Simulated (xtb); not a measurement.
# SiH3Se: geometry relaxation (part 1 of 3)

System: SiH3Se, multiplicity 2.
Method: GFN2-xTB (xtb 6.7.1).

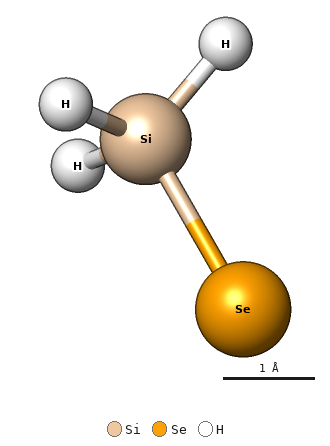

*The input geometry (ball-and-stick view, seen at an oblique angle).*

Bond lengths as drawn: H–Si 1.38 to 1.53 Å and Se–Si 2.28 Å.

## Input file (start.xyz)
```
5

Si    -0.160840     0.043900    -0.027270
Se     1.878960    -0.774190     0.576280
H     -1.087530    -0.063570     1.096100
H     -0.634700    -0.581720    -1.165010
H      0.143720     1.487870    -0.449040
```

Run as:
```bash
xtb start.xyz --gfn 2 -u 1 --ohess vtight --parallel 1 > out.txt
```

## Output
```
* xtb version 6.7.1
   ID    Z sym.   atoms
    1   14 Si     1
    2   34 Se     2
    3    1 H      3-5

           -------------------------------------------------
          |                Calculation Setup                |
           -------------------------------------------------

          program call               : xtb start.xyz --gfn 2 -u 1 --ohess vtight --parallel 1
          coordinate file            : start.xyz
          omp threads                :                     1

           -------------------------------------------------
          |                 G F N 2 - x T B                 |
           -------------------------------------------------

      * Hamiltonian:
        H0-scaling (s, p, d)           1.850000    2.230000    2.230000
        zeta-weighting                 0.500000
      * Dispersion:
        s8                             2.700000
        a1                             0.520000
        a2                             5.000000
        s9                             5.000000
      * Repulsion:
        kExp                           1.500000    1.000000
        rExp                           1.000000
      * Coulomb:
        alpha                          2.000000
        third order                    shell-resolved
        anisotropic                    true
        a3                             3.000000
        a5                             4.000000
        cn-shift                       1.200000
        cn-exp                         4.000000
        max-rad                        5.000000

          ...................................................
          :                      SETUP                      :
          :.................................................:
          :  # basis functions                  23          :
          :  # atomic orbitals                  21          :
          :  # shells                            9          :
          :  # electrons                        13          :
          :  max. iterations                   250          :
          :  Hamiltonian                  GFN2-xTB          :
          :  restarted?                      false          :
          :  GBSA solvation                  false          :
          :  PC potential                    false          :
          :  electronic temp.          300.0000000     K    :
          :  accuracy                    1.0000000          :
          :  -> integral cutoff          0.2500000E+02      :
          :  -> integral neglect         0.1000000E-07      :
          :  -> SCF convergence          0.1000000E-05 Eh   :
          :  -> wf. convergence          0.1000000E-03 e    :
          :  Broyden damping             0.4000000          :
          :  net charge                          0          :
          :  unpaired electrons                  1          :
          ...................................................

 iter      E             dE          RMSdq      gap      omega  full diag
   1     -6.3773269 -0.637733E+01  0.956E+00    5.65       0.0  T
   2     -6.4636401 -0.863132E-01  0.219E+00    4.08       1.0  T
   3     -6.4688009 -0.516085E-02  0.227E+00    4.70       1.0  T
   4     -6.4700268 -0.122593E-02  0.119E+00    4.65       1.0  T
   5     -6.4700905 -0.636399E-04  0.778E-01    4.65       1.0  T
   6     -6.4699036  0.186858E-03  0.370E-01    4.68       1.0  T
   7     -6.4701100 -0.206353E-03  0.166E-01    4.62       1.0  T
   8     -6.4701190 -0.907482E-05  0.476E-02    4.64       1.0  T
   9     -6.4701201 -0.110030E-05  0.289E-02    4.64       1.5  T
  10     -6.4701203 -0.201403E-06  0.167E-02    4.64       2.7  T
  11     -6.4701204 -0.424886E-07  0.125E-02    4.63       3.6  T
  12     -6.4701204 -0.379323E-07  0.115E-03    4.64      38.9  T
  13     -6.4701204 -0.707887E-10  0.277E-04    4.64     161.7  T
  14     -6.4701204 -0.173461E-10  0.103E-04    4.64     432.7  T

   *** convergence criteria satisfied after 14 iterations ***

         #    Occupation            Energy/Eh            Energy/eV
      -------------------------------------------------------------
         1        2.0000           -0.7687073             -20.9176
         2        2.0000           -0.6975210             -18.9805
         3        2.0000           -0.4582598             -12.4699
         4        2.0000           -0.4493877             -12.2285
         5        2.0000           -0.4181050             -11.3772
         6        1.5262           -0.3871106             -10.5338
         7        1.4738           -0.3869111             -10.5284 (HOMO)
         8                         -0.2165310              -5.8921 (LUMO)
         9                         -0.2013717              -5.4796
        10                         -0.1903396              -5.1794
        11                         -0.0996599              -2.7119
        12                         -0.0941163              -2.5610
       ...                                ...                  ...
        21                          0.9577836              26.0626
      -------------------------------------------------------------
                  HL-Gap            0.1703801 Eh            4.6363 eV
             Fermi-level           -0.3443659 Eh           -9.3707 eV

 SCC (total)                   0 d,  0 h,  0 min,  0.007 sec
 SCC setup                      ...        0 min,  0.000 sec (  1.838%)
 Dispersion                     ...        0 min,  0.000 sec (  0.606%)
 classical contributions        ...        0 min,  0.000 sec (  0.265%)
 integral evaluation            ...        0 min,  0.001 sec ( 14.601%)
 iterations                     ...        0 min,  0.004 sec ( 58.784%)
 molecular gradient             ...        0 min,  0.002 sec ( 21.201%)
 printout                       ...        0 min,  0.000 sec (  2.363%)

         :::::::::::::::::::::::::::::::::::::::::::::::::::::
         ::                     SUMMARY                     ::
         :::::::::::::::::::::::::::::::::::::::::::::::::::::
         :: total energy              -6.432286498964 Eh    ::
         :: gradient norm              0.064122246019 Eh/a0 ::
         :: HOMO-LUMO gap              4.636278329508 eV    ::
         ::.................................................::
         :: SCC energy                -6.470120204030 Eh    ::
         :: -> isotropic ES            0.014606184325 Eh    ::
         :: -> anisotropic ES          0.000583781828 Eh    ::
         :: -> anisotropic XC          0.002348222065 Eh    ::
         :: -> dispersion             -0.002471436538 Eh    ::
         :: repulsion energy           0.037833705066 Eh    ::
         :: add. restraining           0.000000000000 Eh    ::
         :: total charge               0.000000000000 e     ::
         :::::::::::::::::::::::::::::::::::::::::::::::::::::

      -----------------------------------------------------------
     |                   =====================                   |
     |                        A N C O P T                        |
     |                   =====================                   |
     |               Approximate Normal Coordinate               |
     |                Rational Function Optimizer                |
      -----------------------------------------------------------
      -----------------------------------------------------------
     |                   =====================                   |
     |                        A N C O P T                        |
     |                   =====================                   |
     |               Approximate Normal Coordinate               |
     |                Rational Function Optimizer                |
      -----------------------------------------------------------

          ...................................................
          :                      SETUP                      :
          :.................................................:
          :   optimization level         verytight          :
          :   max. optcycles                   200          :
          :   ANC micro-cycles                  20          :
          :   degrees of freedom                 9          :
          :.................................................:
          :   RF solver                   davidson          :
          :   write xtbopt.log                true          :
          :   linear?                        false          :
          :   energy convergence         0.1000000E-06 Eh   :
          :   grad. convergence          0.2000000E-03 Eh/α :
          :   maxmium RF displ.          1.0000000          :
          :   Hlow (freq-cutoff)         0.1000000E-01      :
          :   Hmax (freq-cutoff)         5.0000000          :
          :   S6 in model hess.         20.0000000          :
          ...................................................

generating ANC from exact Hessian ...
Using Lindh-Hessian (1995)
 Shifting diagonal of input Hessian by    6.9923345711603250E-003
 Lowest  eigenvalues of input Hessian
    0.000000    0.000000    0.000000    0.000000    0.000000    0.000000
    0.010000    0.011509    0.022025    0.027876    0.039382    0.110805
    0.317332    0.541114    0.750570
 Highest eigenvalues
    0.027876    0.039382    0.110805    0.317332    0.541114    0.750570

........................................................................
.............................. CYCLE    1 ..............................
........................................................................

 iter      E             dE          RMSdq      gap      omega  full diag
   1     -6.4701204 -0.647012E+01  0.209E-05    4.64       0.0  T
   2     -6.4701204 -0.719425E-13  0.137E-05    4.64    3276.0  T
   3     -6.4701204 -0.106581E-13  0.785E-06    4.64    5694.7  T
     SCC iter.                  ...        0 min,  0.002 sec
     gradient                   ...        0 min,  0.002 sec
 * total energy  :    -6.4322865 Eh     change       -0.2834177E-11 Eh
   gradient norm :     0.0641222 Eh/α   predicted     0.0000000E+00 (-100.00%)
   displ. norm   :     0.2742758 α      lambda       -0.8129422E-02
   maximum displ.:     0.1889687 α      in ANC's #4, #1, #9, ...

........................................................................
.............................. CYCLE    2 ..............................
........................................................................

 iter      E             dE          RMSdq      gap      omega  full diag
   1     -6.4718576 -0.647186E+01  0.182E+00    4.82       0.0  T
   2     -6.4719222 -0.646197E-04  0.111E+00    4.82       1.0  T
   3     -6.4719613 -0.390552E-04  0.645E-01    4.83       1.0  T
   4     -6.4719713 -0.100700E-04  0.144E-01    4.84       1.0  T
   5     -6.4719723 -0.958898E-06  0.203E-02    4.84       2.2  T
   6     -6.4719723 -0.424441E-07  0.107E-02    4.84       4.2  T
   7     -6.4719723 -0.149444E-07  0.839E-03    4.84       5.3  T
   8     -6.4719724 -0.979844E-08  0.498E-03    4.84       9.0  T
   9     -6.4719724 -0.421962E-08  0.300E-03    4.84      14.9  T
  10     -6.4719724 -0.561859E-09  0.145E-03    4.84      30.9  T
  11     -6.4719724 -0.485638E-09  0.197E-04    4.84     226.9  T
  12     -6.4719724 -0.310862E-11  0.213E-05    4.84    2100.6  T
     SCC iter.                  ...        0 min,  0.003 sec
     gradient                   ...        0 min,  0.002 sec
 * total energy  :    -6.4369037 Eh     change       -0.4617178E-02 Eh
   gradient norm :     0.0137203 Eh/α   predicted    -0.4370486E-02 (  -5.34%)
   displ. norm   :     0.1478341 α      lambda       -0.8987318E-03
   maximum displ.:     0.0836226 α      in ANC's #3, #1, #2, ...

........................................................................
.............................. CYCLE    3 ..............................
........................................................................

 iter      E             dE          RMSdq      gap      omega  full diag
   1     -6.4722004 -0.647220E+01  0.102E+00    4.76       0.0  T
   2     -6.4722208 -0.204124E-04  0.758E-01    4.75       1.0  T
   3     -6.4722394 -0.185584E-04  0.322E-01    4.75       1.0  T
   4     -6.4722421 -0.268215E-05  0.771E-02    4.75       1.0  T
   5     -6.4722423 -0.213162E-06  0.147E-02    4.75       3.0  T
   6     -6.4722423 -0.571434E-07  0.118E-02    4.75       3.8  T
   7     -6.4722424 -0.335184E-07  0.616E-03    4.75       7.3  T
   8     -6.4722424 -0.505246E-08  0.323E-03    4.75      13.8  T
   9     -6.4722424 -0.448567E-09  0.237E-03    4.75      18.9  T
  10     -6.4722424 -0.108584E-08  0.828E-04    4.75      54.0  T
  11     -6.4722424 -0.160672E-09  0.123E-04    4.75     363.9  T
     SCC iter.                  ...        0 min,  0.003 sec
     gradient                   ...        0 min,  0.002 sec
 * total energy  :    -6.4371061 Eh     change       -0.2024632E-03 Eh
   gradient norm :     0.0060527 Eh/α   predicted    -0.4591876E-03 ( 126.80%)
   displ. norm   :     0.0662891 α      lambda       -0.2017597E-03
   maximum displ.:     0.0443572 α      in ANC's #2, #3, #1, ...

........................................................................
.............................. CYCLE    4 ..............................
........................................................................
```

Time and hardware: the xtb run behind this (5 atoms in its input) took 0.33 s (wall time) on one thread of Intel Xeon at 2.5 GHz (Skylake/Cascade Lake). The host was shared with other jobs.
